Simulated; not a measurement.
# Distances in 71Al₂O₃–29SiO₂ (mol %) glass

A 71Al₂O₃–29SiO₂ (mol %) glass at 2.89 g/cm³. 124 atoms were melted at 5000 K with the pair potential of Pedone and co-workers (2006) and cooled to 300 K at 50 K/ps. After that cell and atoms were relaxed with PBE, which took the density from 2.84 to 2.89 g/cm³. g(r) compares the number of pairs at each distance with that of a uniform spread of atoms, here smoothed by 0.07 Å.

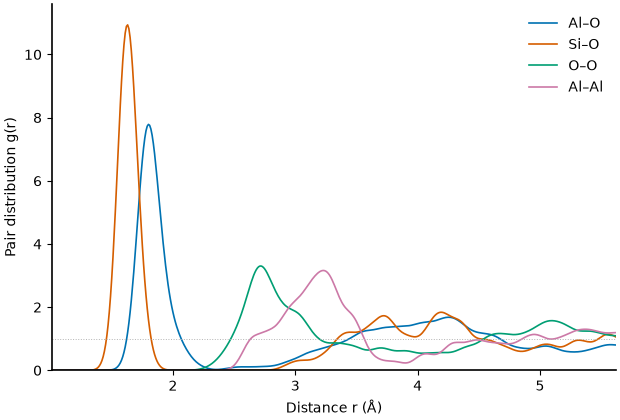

The Al–O bonds average 1.85 Å, with a spread of 0.10 Å. Any cutoff between 2.23 and 2.45 Å counts the same neighbours: 4.50 for each Al atom on average. The Si–O bonds average 1.64 Å, with a spread of 0.05 Å, and no Si–O pair lies between 1.78 and 2.94 Å, so neighbours can be counted without a choice of cutoff: every Si atom has four. The curves end at 5.6 Å, half the width of the periodic box.

Values given without a source come from calculations.

Measured cost: 7.3 min on 4 threads of Arm Neoverse V2, shared host (cell relaxation, PBE, Al10Si2O19, 124 atoms, k-mesh 1×1×1, cutoff 420 eV).
